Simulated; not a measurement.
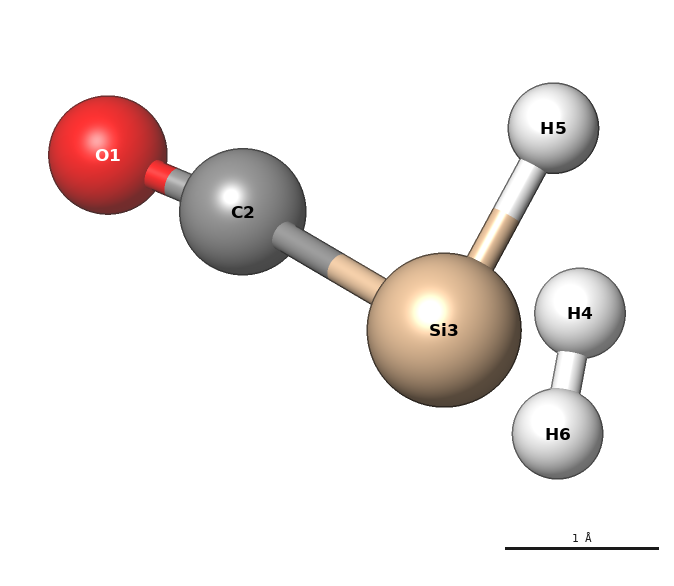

Numbered structure. Charge +1, singlet. The geometry was computed by an optimisation with PBE0-D4/def2-TZVP. No frequency run is at hand to confirm it as a minimum.

What are the angles O1–C2–Si3, C2–Si3–H5?

| angle | degrees |
| --- | --- |
| O1–C2–Si3 | 168.7 |
| C2–Si3–H5 | 85.0 |

Time and hardware: the PBE0-D4/def2-TZVP run behind this (6 atoms in its input) needed 41 s of wall time on 2 threads of Arm Neoverse V2. The host was shared with other jobs. The program was a development build.
